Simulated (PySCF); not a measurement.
**C$_{4}$H$_{6}$O$_{2}$: excited-state calculation**

System: C$_{4}$H$_{6}$O$_{2}$ (3-butenoic acid).
Method: TDDFT BP86/6-311G**, vertical, gas phase, core orbitals frozen in the response (PySCF 2.14.0).

The geometry comes from this level: GFN2-xTB. It belongs to a series of runs on one base structure; here: BP86/6-311G**; 3 states.

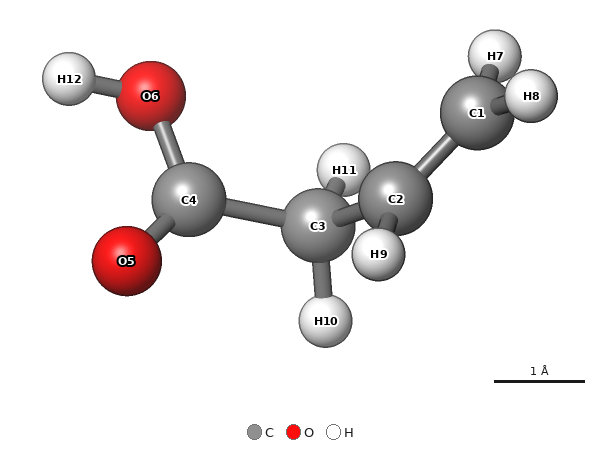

Figure 1. The structure as given in the input (ball-and-stick view, seen at a tilt; atoms are numbered from 1 in the order of the input). Bond lengths as drawn: C–C 1.32 to 1.51 Å, C–H 1.08 to 1.09 Å, C–O 1.20 to 1.34 Å and H–O 0.97 Å.

### Summary

```json
{"quantity": "outcome", "value": "converged"}
{"quantity": "total energy", "value": "−306.560489 hartree"}
{"quantity": "HOMO", "value": "−6.24 eV"}
{"quantity": "LUMO", "value": "−1.26 eV"}
{"quantity": "dipole moment", "value": "1.50 D"}
{"quantity": "mean polarisability", "value": "50.58 a.u."}
{"quantity": "lowest excitation", "value": "5.20 eV"}
{"quantity": "hardware", "value": "1 CPU thread, shared host"}
{"quantity": "wall time", "value": "26 s"}
{"quantity": "peak memory", "value": "0.49 GiB"}
```

### Notes

Settings chosen away from the usual ones: BP86/6-311G**; 3 states.

### Input
```
{"job": {"kind": "uv", "xc": "BP86", "basis": "6-311G**", "nstates": 3, "ntriplets": 0, "tda": false}, "charge": 0, "multiplicity": 1}
C     -1.949841     0.463975     0.020318
C     -0.966609    -0.292037    -0.427810
C      0.213730    -0.712284     0.400766
C      1.453980    -0.090770    -0.199820
O      1.999093    -0.449780    -1.207001
O      1.876382     0.956672     0.517596
H     -1.972641     0.824498     1.035689
H     -2.777840     0.746798    -0.606460
H     -0.950470    -0.640928    -1.451156
H      0.320147    -1.798003     0.359808
H      0.104408    -0.376372     1.430809
H      2.650861     1.367547     0.101235
```

The first line tells a small driver script what to run in PySCF; the rest is the geometry in Å.

Command:
```bash
OMP_NUM_THREADS=1 python <driver script> task.json out
```

### Output
```
coarse grid: 10240 points
cycle   1  E = -306.3260603393  dE =  8.682e-01  |g| = 1.097e+00  |ddm| = 2.796e+00
cycle   2  E = -305.4725958785  dE =  8.535e-01  |g| = 2.323e+00  |ddm| = 2.389e+00
cycle   3  E = -306.4706041804  dE = -9.980e-01  |g| = 6.360e-01  |ddm| = 1.953e+00
cycle   4  E = -306.5485919775  dE = -7.799e-02  |g| = 1.437e-01  |ddm| = 4.592e-01
cycle   5  E = -306.5508592730  dE = -2.267e-03  |g| = 7.489e-02  |ddm| = 1.120e-01
cycle   6  E = -306.5520852290  dE = -1.226e-03  |g| = 1.718e-02  |ddm| = 6.008e-02
cycle   7  E = -306.5521347101  dE = -4.948e-05  |g| = 9.785e-03  |ddm| = 1.616e-02
cycle   8  E = -306.5521590975  dE = -2.439e-05  |g| = 1.795e-03  |ddm| = 6.919e-03
cycle   9  E = -306.5521598329  dE = -7.354e-07  |g| = 5.139e-04  |ddm| = 1.868e-03
final grid: 99480 points
cycle  10  E = -306.5604807181  dE = -5.530e-05  |g| = 7.018e-03  |ddm| = 2.652e-02
cycle  11  E = -306.5604512478  dE =  2.947e-05  |g| = 1.393e-02  |ddm| = 1.220e-02
cycle  12  E = -306.5604870219  dE = -3.577e-05  |g| = 3.347e-03  |ddm| = 9.663e-03
cycle  13  E = -306.5604889828  dE = -1.961e-06  |g| = 1.143e-03  |ddm| = 2.546e-03
cycle  14  E = -306.5604891887  dE = -2.059e-07  |g| = 3.897e-04  |ddm| = 7.174e-04
cycle  15  E = -306.5604892191  dE = -3.041e-08  |g| = 7.646e-05  |ddm| = 2.687e-04
cycle  16  E = -306.5604892203  dE = -1.196e-09  |g| = 3.916e-05  |ddm| = 8.166e-05
cycle  17  E = -306.5604892207  dE = -3.911e-10  |g| = 6.080e-06  |ddm| = 2.875e-05
```

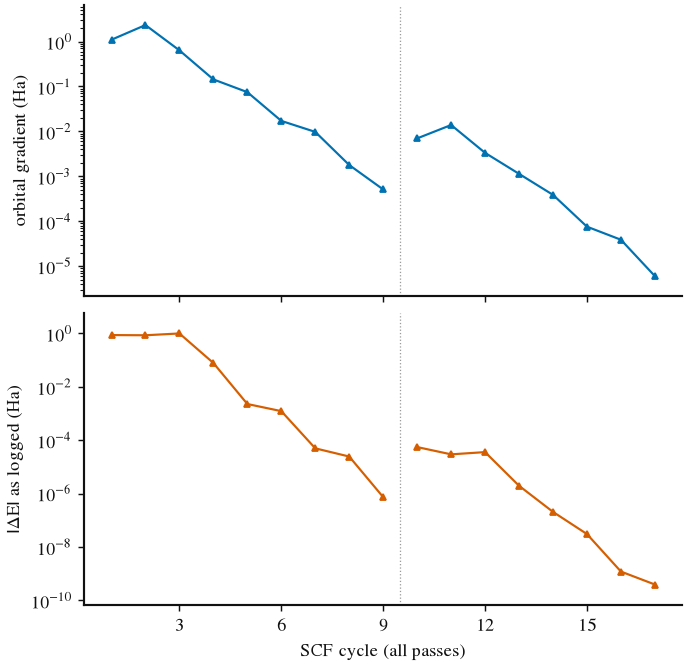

Figure 2. Convergence of the self-consistent field: orbital gradient and size of the energy change against the SCF cycle. The dotted line marks the change from a coarse to the final integration grid. The first 9 cycles use a coarse grid, the final grid takes over at cycle 10, and the field converges after 17 cycles in all.

```
converged SCF energy = -306.5604892207

Static polarisability (au): isotropic 50.585, principal 38.288 48.288 65.179

Singlet excitations
state   eV       nm        f      main configurations
  1   5.1983    238.5   0.02235   H->L 0.90, H-1->L 0.08
  2   5.8775    210.9   0.01049   H->L+1 0.56, H-1->L 0.38
  3   6.2730    197.6   0.04147   H-1->L+1 0.38, H->L+1 0.35, H-1->L 0.26
```

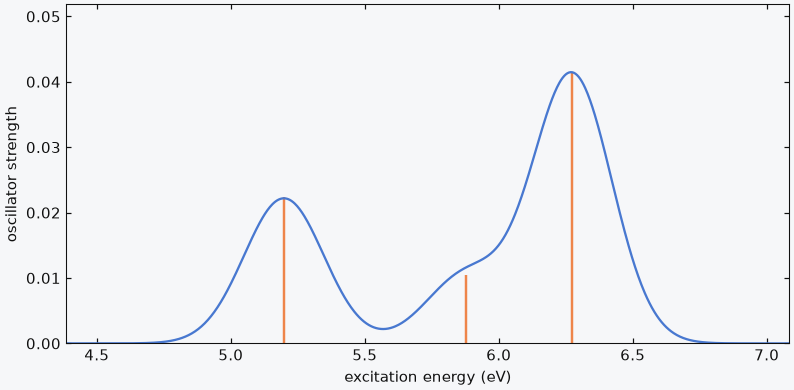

Figure 3. Computed excitations as sticks (degenerate states added up, dark ones marked on the axis), with a Gaussian envelope of 0.35 eV full width at half maximum, scaled to the tallest. Of the 3 states the lowest lies at 5.20 eV (f = 0.022); the strongest line is at 6.27 eV, or 198 nm (f = 0.041).

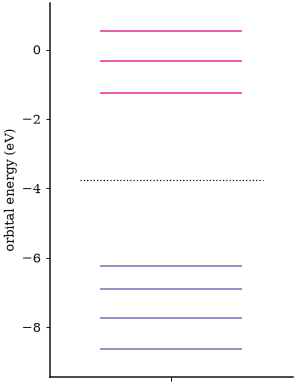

Figure 4. Orbital energies near the frontier; the dotted line parts filled from empty levels, and levels within 0.02 eV of each other stand side by side. Highest filled −6.24 eV, lowest empty −1.26 eV, 4.98 eV apart.

Hardware used: one thread of Arm Neoverse N1. The machine was shared with other jobs.
